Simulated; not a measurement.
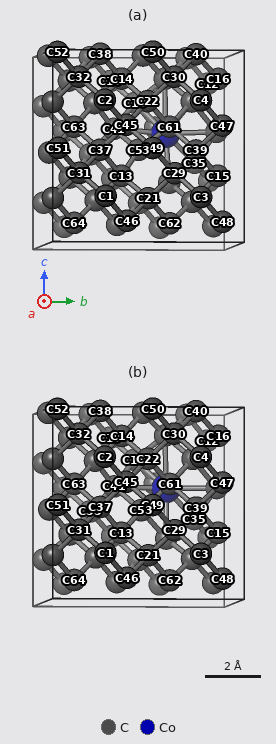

The structure of a defect cell of composition C$_{64}$Co (cell charge +2) before (top) and after (bottom) a relaxation, at one scale.

Style: ball-and-stick. Shown: the cell of the calculation (origin shifted), from a free direction.

Computed with DFT, HSE06, PAW, plane waves. Set-up: plane-wave cutoff 420 eV; k-point mesh 1 × 1 × 1; mesh shifted by (0.25, 0.25, 0.25); collinear spin; atoms relaxed in a fixed cell; force threshold 0.03 eV/Å; at most 80 steps.

### Summarise the run.

After 11 geometry steps the energy has fallen by 0.110 eV per cell of the calculation. The largest force component goes from 0.39 to 0.017 eV/Å. A C atom moves most: 0.18 Å along [−1 2 −2]. Largest moves by element: C 0.18 Å, Co 0.11 Å. The cell doesn't change. Among the contacts that change: C–C 2.068 → 1.742 Å, C–C 1.464 → 1.560 Å, C–C 1.549 → 1.623 Å, C–Co 1.979 → 2.041 Å. Among the angles between lasting bonds that change: C–C–Co 158.4° → 171.5°, C–C–C 99.6° → 106.6°, C–C–C 105.5° → 99.1°.

Limits of the set-up: the periodic images lie only 7.1 Å apart, so the values are limited by the cell's size; the cell is charged, on a uniform background, and energies carry no finite-size correction.

Time and hardware: the HSE06 relaxation behind this (65 atoms in its input) took 25 min of wall time on 7 threads of Arm Neoverse V2. Launch command: `dft run in.yaml --threads 7 --pin off --max-ram 26600MiB --runs-dir r --events-out ev --progress --plain`. The host was shared with other jobs. The program was a development build.
